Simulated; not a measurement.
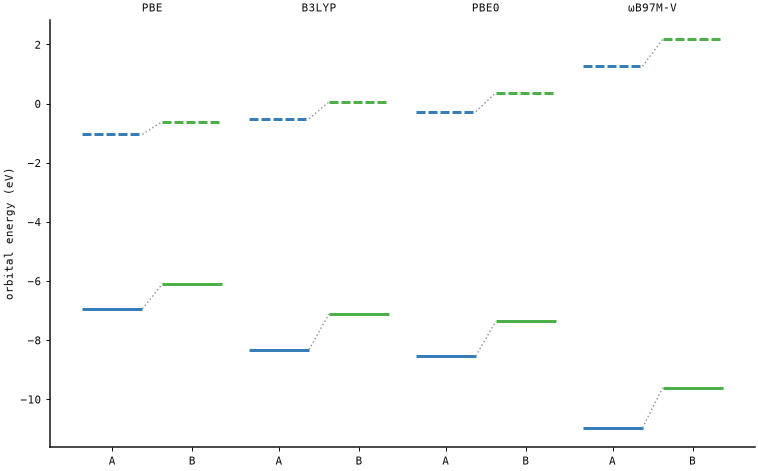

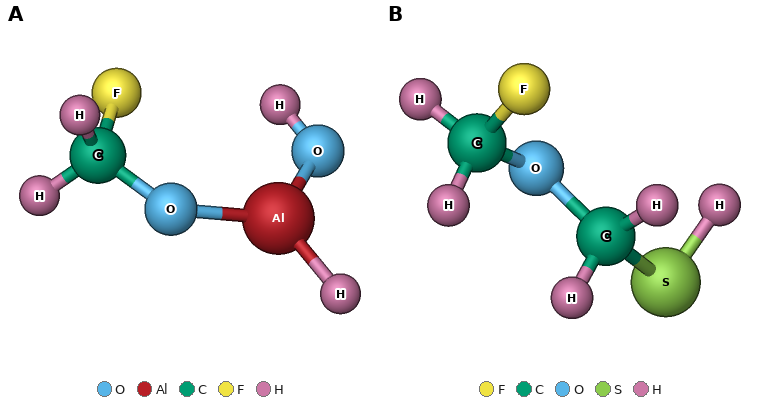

One change: A, CH₄AlFO₂ (SMILES [OH][AlH][O]CF), becomes B, C₂H₅FOS (SMILES FCOCS). AlH₂O (bound through Al) on O is replaced by CH₃S (bound through C). HOMO (solid) and LUMO (dashed) computed in def2-TZVPP at PBE0-D4/def2-TZVP geometries, both minima by their frequencies, gas phase. Empty levels above zero depend strongly on the basis.

### What does the change do to HOMO and LUMO?

PBE: the HOMO rises by 0.84 eV, the LUMO rises by 0.43 eV, and the separation goes from 5.90 to 5.50 eV. B3LYP: the HOMO rises by 1.21 eV, the LUMO rises by 0.57 eV, and the separation goes from 7.81 to 7.17 eV. PBE0: the HOMO rises by 1.18 eV, the LUMO rises by 0.63 eV, and the separation goes from 8.27 to 7.73 eV. ωB97M-V: the HOMO rises by 1.35 eV, the LUMO rises by 0.91 eV, and the separation goes from 12.23 to 11.79 eV.

### Do the functionals agree on the effect?

They agree on the direction for both levels; the HOMO shift lies between 0.84 and 1.35 eV and the LUMO shift between 0.43 and 0.91 eV, while the separations themselves differ by up to 6.3 eV between functionals.

Caveats: one conformer of each flexible molecule.
